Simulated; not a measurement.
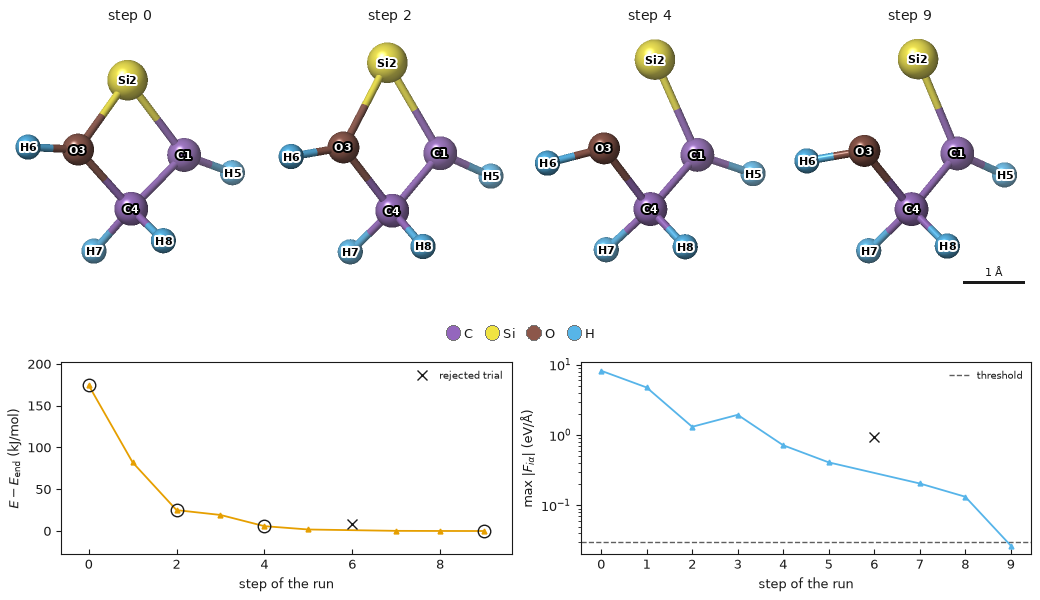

Frames of a relaxation of C₂H₄OSi, marked on the history of the run. A ball-and-stick model, seen from a free direction.

It is one of the separated reactants of a reaction.

Method: RKS PBE-D4/def2-SVP.

Input file:
```yaml
crystal:
  periodic: [false, false, false]
  atoms:
    - {symbol: C, position_ang: [-0.823080, 0.335063, -0.390678]}
    - {symbol: Si, position_ang: [0.251181, 1.051630, 0.699520]}
    - {symbol: O, position_ang: [1.153010, -0.333986, 0.615424]}
    - {symbol: C, position_ang: [0.146033, -0.842389, -0.324278]}
    - {symbol: H, position_ang: [-1.727521, 0.411945, -0.966604]}
    - {symbol: H, position_ang: [1.887096, -0.654361, 1.162578]}
    - {symbol: H, position_ang: [-0.280264, -1.757825, 0.097368]}
    - {symbol: H, position_ang: [0.648295, -1.070661, -1.269361]}
basis:
  gaussian: {orbitals: def2-SVP}
hamiltonian: {xc: pbe, dispersion: d4}
relax: {f_tol: 0.03, max_steps: 250}
```

Command:
```bash
dft run in.yaml --threads 2 --pin off --events-out ev --progress --plain --max-ram 4352MiB
```

Q: Describe the path.

A: H6 moves most after the best rigid fit: 0.43 Å. Largest moves by element: H 0.43 Å, Si 0.41 Å, O 0.27 Å, C 0.13 Å. Near-neighbour distances that change, for instance: Si2–O3 1.655 → 2.145 Å, Si2–C4 2.156 → 2.534 Å, C1–Si2 1.690 → 1.769 Å, C1–C4 1.526 → 1.488 Å. Among the angles between lasting bonds that change: C4–O3–H6 140.0° → 110.2°, Si2–C1–C4 84.0° → 101.8°, Si2–C1–H5 148.2° → 136.1°. Groups turn about O3–C4 by about 45°. After 8 accepted moves (9 points after the start) the energy has fallen by 174.4 kJ/mol. Largest force component: 8.2 eV/Å at the start, 0.027 eV/Å at the end. The line search rejected the trial step at point 6 of the run. The run took 15 s on 2 threads of Arm Neoverse V2 (shared host). From step 0 to 2: Si2 moves most (0.33 Å), energy −149.4 kJ/mol. From step 2 to 4: H6 moves most (0.17 Å), energy −19.2 kJ/mol. From step 4 to 9: H6 moves most (0.22 Å), energy −5.83 kJ/mol.
